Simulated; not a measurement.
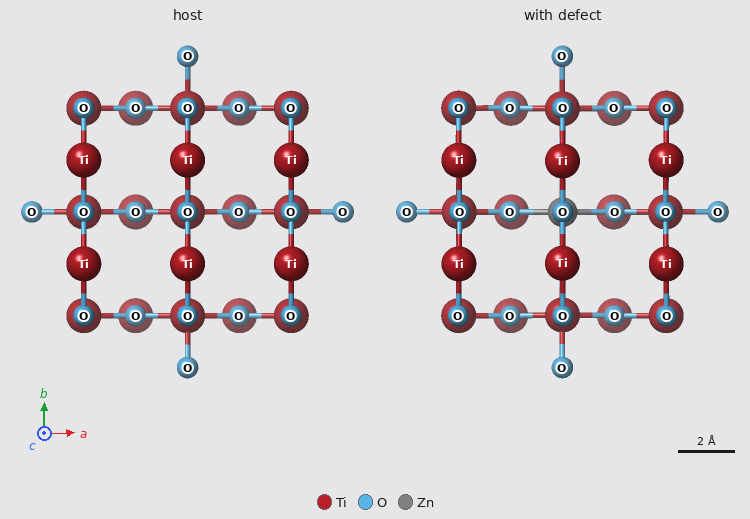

Left: perfect TiO₂. Right: the same region with one point defect, after relaxing the atoms in a supercell of 108 sites. The picture is a ball-and-stick view of the atoms within 6.0 Å of one point, in a slice 5.0 Å thick across the line of sight, seen along the c axis.

The calculation used DFT, PBEsol, PAW, plane waves. (plane-wave cutoff 420 eV; k-point mesh 1 × 1 × 1; mesh shifted by (0.25, 0.25, 0.25); no spin polarisation) Fermi-Dirac smearing of 0.01 eV. The axes drawn are those of the host's conventional cell.

Question: What kind of defect was made?

Answer: A titanium atom is replaced by zinc.

The charge state of the cell is 0.

Question: How does the lattice respond?

Answer: In the host the Ti atom has 6 O at 1.93 to 1.98 Å; the Zn atom ends with 6 O at 1.96 to 2.18 Å. Of the host's atoms, an oxygen atom moves furthest from its site, by 0.20 Å.

The PBEsol relaxation behind this (108 atoms in its input) needed 32 s on one NVIDIA GB300 GPU, with 8 threads of Arm Neoverse V2. The machine was shared, so the time is rough. The program was a development build.
